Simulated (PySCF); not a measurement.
C4H9BN2Si: NMR shielding calculation

C4H9BN2Si, computed with GIAO PBE0/pcSseg-1 NMR shielding, non-relativistic, gas phase (PySCF 2.14.0).

The geometry comes from this level: GFN2-xTB. It belongs to a series of runs on one base structure; here: H on Si replaced by ethynyl. Figures and captions count atoms from 1; the log counts them from 0 in places.

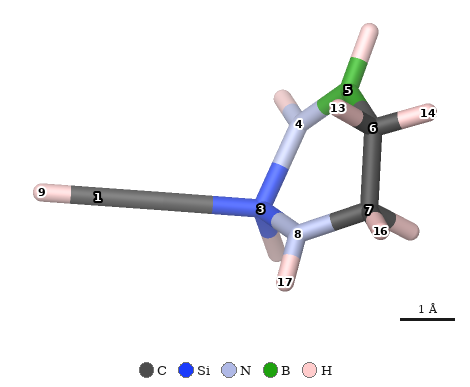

Figure 1. The structure (stick view, seen at a tilt; atoms are numbered from 1 in the order of the input).

**Input**
```
{"job": {"kind": "nmr", "xc": "PBE0", "basis": "pcSseg-1"}, "charge": 0, "multiplicity": 1}
C      3.740358     0.193614    -0.025597
C      2.609655    -0.206590    -0.095953
Si     0.894829    -0.909119    -0.164848
N      0.051539    -0.636373     1.338633
B     -1.092735     0.138589     1.503077
C     -1.723265     0.867768     0.238971
C     -1.437167     0.207524    -1.110266
N     -0.009990     0.004560    -1.294809
H      4.725926     0.559626     0.029536
H      0.970841    -2.372012    -0.353167
H      0.458325    -1.069190     2.153500
H     -1.559567     0.273783     2.574206
H     -1.310879     1.881279     0.212664
H     -2.804659     0.983378     0.338755
H     -1.984284    -0.745532    -1.167899
H     -1.800267     0.846152    -1.922883
H      0.264341    -0.005428    -2.263830
```

The first line tells a small driver script what to run in PySCF; the rest is the geometry in Å.

Run as:
```bash
OMP_NUM_THREADS=1 python <driver script> task.json out
```

**What the program printed**
```
coarse grid: 14760 points
cycle   1  E = -581.0667564342  dE =  1.016e+00  |g| = 6.219e-01  |ddm| = 3.819e+00
cycle   2  E = -581.0243832980  dE =  4.237e-02  |g| = 7.658e-01  |ddm| = 1.280e+00
cycle   3  E = -581.1557442093  dE = -1.314e-01  |g| = 1.276e-01  |ddm| = 7.542e-01
cycle   4  E = -581.1588693624  dE = -3.125e-03  |g| = 5.986e-02  |ddm| = 1.360e-01
cycle   5  E = -581.1596628103  dE = -7.934e-04  |g| = 2.360e-02  |ddm| = 5.193e-02
cycle   6  E = -581.1597957944  dE = -1.330e-04  |g| = 3.580e-03  |ddm| = 1.963e-02
cycle   7  E = -581.1597985774  dE = -2.783e-06  |g| = 1.004e-03  |ddm| = 3.494e-03
final grid: 138304 points
cycle   8  E = -581.2015071797  dE = -3.672e-05  |g| = 8.636e-03  |ddm| = 3.093e-02
cycle   9  E = -581.2014965961  dE =  1.058e-05  |g| = 1.114e-02  |ddm| = 1.765e-02
cycle  10  E = -581.2015253014  dE = -2.871e-05  |g| = 9.908e-04  |ddm| = 9.791e-03
cycle  11  E = -581.2015255082  dE = -2.069e-07  |g| = 3.266e-04  |ddm| = 1.059e-03
cycle  12  E = -581.2015255278  dE = -1.960e-08  |g| = 1.446e-04  |ddm| = 3.256e-04
cycle  13  E = -581.2015255325  dE = -4.705e-09  |g| = 5.410e-05  |ddm| = 1.276e-04
cycle  14  E = -581.2015255332  dE = -6.909e-10  |g| = 1.122e-05  |ddm| = 4.420e-05
```

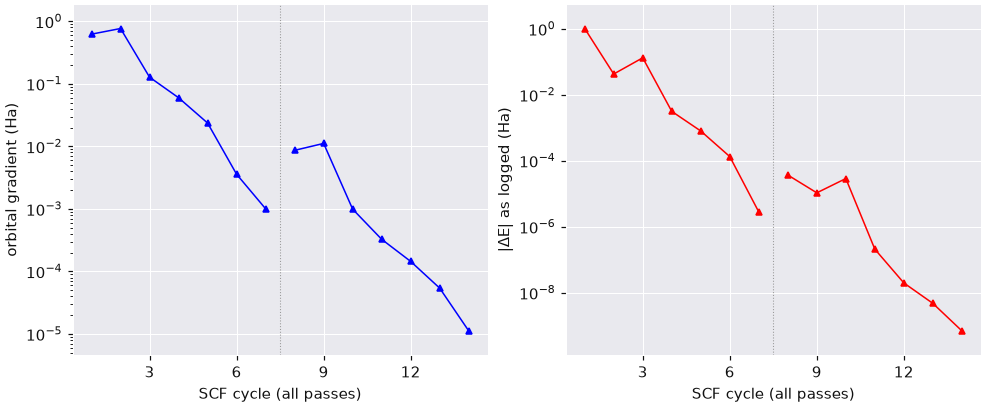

Figure 2. Convergence of the self-consistent field: orbital gradient and size of the energy change against the SCF cycle. The dotted line marks the change from a coarse to the final integration grid. The first 7 cycles use a coarse grid, the final grid takes over at cycle 8, and the field converges after 14 cycles in all.

```
converged SCF energy = -581.2015255332

GIAO shielding tensors (ppm)
atom      isotropic    diamagn.    paramagn.     s11        s22        s33       span
  0 C       88.236     261.088    -172.852      2.075     11.572    251.060    248.985
  1 C       95.146     259.702    -164.557     -3.215     -1.078    289.729    292.944
  2 Si     402.947     880.261    -477.315    369.681    396.745    442.414     72.733
  3 N      143.275     324.164    -180.889     36.077    163.538    230.211    194.134
  4 B       54.486     192.193    -137.707     10.973     34.830    117.655    106.682
  5 C      162.559     250.069     -87.510    145.390    165.991    176.295     30.905
  6 C      145.323     242.344     -97.022    125.869    142.020    168.079     42.211
  7 N      237.241     322.664     -85.423    200.951    239.360    271.411     70.461
  8 H       29.925      33.256      -3.331     24.811     24.909     40.056     15.245
  9 H       26.268      27.860      -1.592     23.155     23.834     31.815      8.661
 10 H       27.359      29.691      -2.332     22.773     25.737     33.567     10.794
 11 H       26.132      29.123      -2.991     25.241     26.136     27.020      1.779
 12 H       30.478      30.636      -0.158     27.064     28.688     35.682      8.618
 13 H       30.497      29.394       1.103     25.952     28.226     37.314     11.362
 14 H       28.404      29.327      -0.923     23.022     27.740     34.450     11.428
 15 H       28.550      28.870      -0.319     22.914     27.937     34.800     11.886
 16 H       31.104      32.097      -0.993     22.293     29.131     41.887     19.594
```

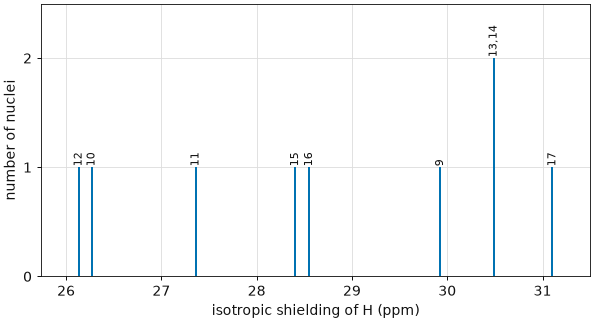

Figure 3. Isotropic shieldings of the hydrogen nuclei in this fixed geometry, labelled by atom number; shielding grows to the right, so chemical shift grows to the left. The least shielded is H12 (26.1 ppm), the most shielded H17 (31.1 ppm).

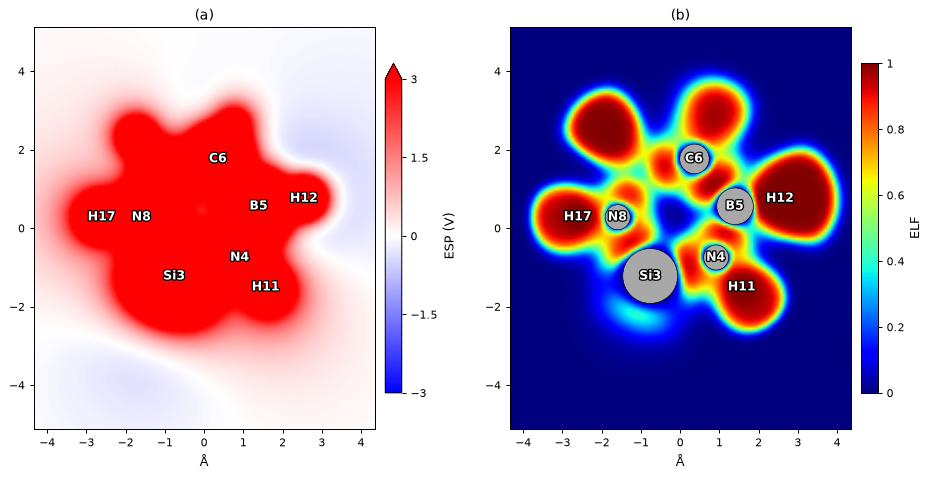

Figure 4. (a) molecular electrostatic potential; (b) electron localisation function on the plane of atoms N4, B5 and H12. Grey discs, where drawn, cover atomic cores. Atoms in the plane: Si, N, B, C and H. B–N (1.39 Å): the ELF peaks at about 0.90 between the atoms, which marks a polar covalent bond. C–B (1.59 Å): the ELF peaks at about 1 between the atoms, which marks a shared electron pair. Si–N (1.71 Å): the ELF peaks at about 0.90 between the atoms (a shared but strongly polarised pair). N–H (1.01 Å): the ELF climbs to about 1 towards the hydrogen, as it does in any bond to H (a covalent bond by its length).

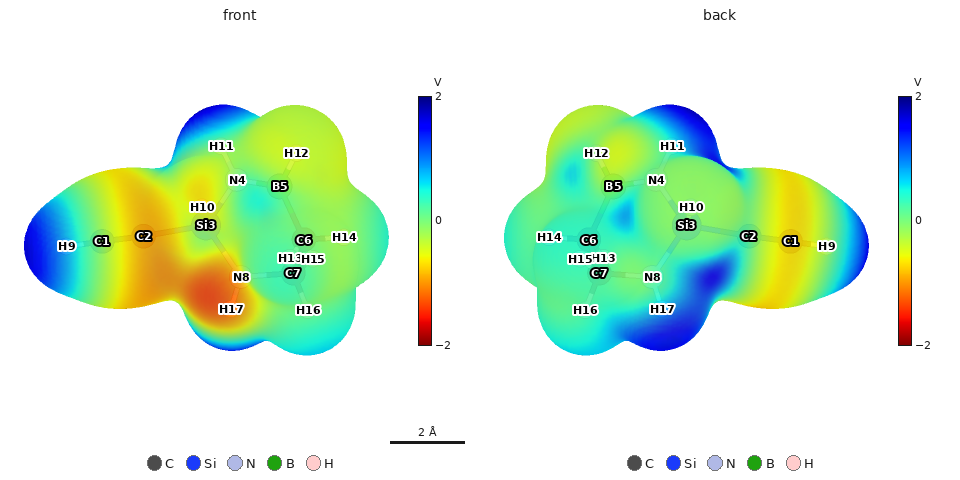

Figure 5. The molecular electrostatic potential painted on the density surface at 0.002 e/bohr³, seen at a tilt and from behind; the colour scale runs from red (negative) to blue (positive). A positive charge is drawn to the negative regions and a negative charge to the positive ones.

**Results in brief**

| quantity | value |
| --- | --- |
| outcome | converged |
| total energy | −581.201526 hartree |
| HOMO | −6.82 eV |
| LUMO | −0.17 eV |
| dipole moment | 1.08 D |
| isotropic shielding, C | 88.2 to 162.6 ppm |
| isotropic shielding, Si | 402.9 ppm |
| isotropic shielding, N | 143.3 to 237.2 ppm |
| isotropic shielding, B | 54.5 ppm |
| isotropic shielding, H | 26.1 to 31.1 ppm |
| hardware | 1 CPU thread, shared host |
| wall time | 70 s |
| peak memory | 0.89 GiB |

Hardware used: one thread of Arm Neoverse N1. The machine was shared with other jobs.
